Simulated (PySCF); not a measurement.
```yaml
atoms:
  - { symbol: B, position_ang: [-1.0495, -0.6211, 1.4774] }
  - { symbol: C, position_ang: [-0.9749, -0.1240, 0.0347] }
  - { symbol: C, position_ang: [-1.2364, -1.1059, -1.1000] }
  - { symbol: O, position_ang: [-1.5960, 1.1256, -0.2670] }
  - { symbol: Si, position_ang: [-3.1331, 1.5958, -0.1287] }
  - { symbol: Si, position_ang: [0.8543, 0.5520, -0.0498] }
  - { symbol: C, position_ang: [2.2066, -0.7640, 0.1888] }
  - { symbol: C, position_ang: [3.6050, -0.1621, 0.1180] }
  - { symbol: H, position_ang: [-0.7286, -1.7197, 1.7155] }
  - { symbol: H, position_ang: [-1.3549, 0.1086, 2.3358] }
  - { symbol: H, position_ang: [-0.6498, -2.0098, -0.9607] }
  - { symbol: H, position_ang: [-0.9925, -0.6616, -2.0641] }
  - { symbol: H, position_ang: [-2.2920, -1.3787, -1.1116] }
  - { symbol: H, position_ang: [-3.0176, 2.9326, -0.6985] }
  - { symbol: H, position_ang: [-4.0445, 0.7297, -0.8898] }
  - { symbol: H, position_ang: [-3.5964, 1.6028, 1.2624] }
  - { symbol: H, position_ang: [0.9964, 1.6239, 0.9376] }
  - { symbol: H, position_ang: [0.9276, 1.1282, -1.3981] }
  - { symbol: H, position_ang: [2.0845, -1.2636, 1.1520] }
  - { symbol: H, position_ang: [2.1194, -1.5434, -0.5711] }
  - { symbol: H, position_ang: [4.3687, -0.9273, 0.2452] }
  - { symbol: H, position_ang: [3.7654, 0.3238, -0.8402] }
  - { symbol: H, position_ang: [3.7338, 0.5852, 0.8955] }
```

Geometry: GFN2-xTB.

All numbers below come from PBE0/pcSseg-1, SCF density, gas phase, non-relativistic (PySCF 2.14.0).

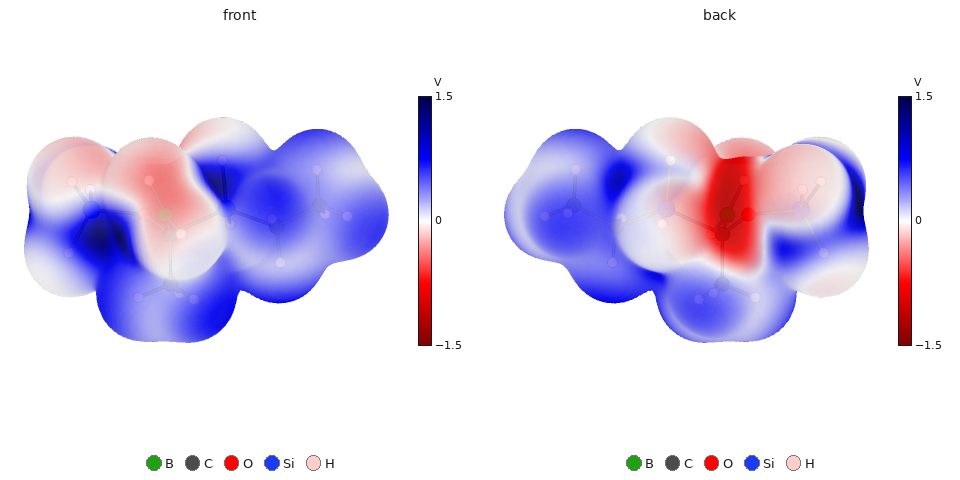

C4H15BOSi2. The electrostatic potential painted on the density surface at 0.002 e/bohr³, seen from the front and from behind; the colour scale runs from red (negative) to blue (positive).

**Where is the surface potential most negative and most positive?**

The most negative region (about −1.1 V) lies over O4, the most positive (about +1.4 V) over B1 and Si5. O4 is a likely acceptor of a hydrogen bond.

**What dipole moment does the calculation give?**

Its dipole moment is 1.36 D.

Time and hardware: the PBE0/pcSseg-1 NMR shielding run behind this (23 atoms in its input) took 1.7 min on one thread of Arm Neoverse N1, with a peak memory of 1.1 GiB. The host was shared, so the time is rough.
